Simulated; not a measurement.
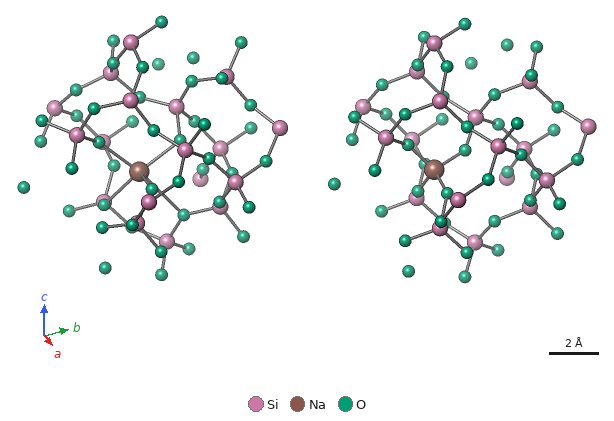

Two geometries of a defect cell of composition Si22Na2O48, drawn at one scale. One is the start of a relaxation, the other its converged end. A ball-and-stick model of the atoms within 5.8 Å of the atom that moves most (axes of the cell of the calculation (origin shifted)), seen slightly off an axis.

All numbers below come from an electronic-structure code, DFT, PBEsol, PAW, plane waves. (plane-wave cutoff 420 eV; k-point mesh 1 × 1 × 1; mesh shifted by (0.25, 0.25, 0.25); collinear spin; atoms relaxed in a fixed cell; force threshold 0.03 eV/Å; at most 80 steps)

> Which one is relaxed?

The left one is the relaxed one. After 17 geometry steps the energy has fallen by 14.775 eV per cell of the calculation. The largest force component goes from 9.7 to 0.03 eV/Å. The largest moves, 1.01 Å, are those of O atoms. Largest moves by element: O 1.01 Å, Na 0.66 Å, Si 0.58 Å. The lattice vectors keep their values. Near-neighbour distances that change, for instance: Na–O 3.667 → 3.002 Å, Na–O 1.606 → 2.205 Å, Na–O 1.618 → 2.179 Å, Na–O 1.640 → 2.186 Å. Bond angles that change, for instance: O–Na–O 111.4° → 150.4°, Si–O–Na 145.3° → 109.9°, Si–O–Na 141.7° → 117.4°.

Run time: the PBEsol relaxation behind this (72 atoms in its input) needed 19 s of wall time on one NVIDIA GB200 GPU, with 8 threads of Arm Neoverse V2. The command was `dft run in.yaml --threads 8 --pin off --max-ram 118750MiB --runs-dir r --events-out ev --progress --plain --backend cuda --devices 0, --max-vram 170GiB`. The host was shared, so the time is rough. The program was a development build.
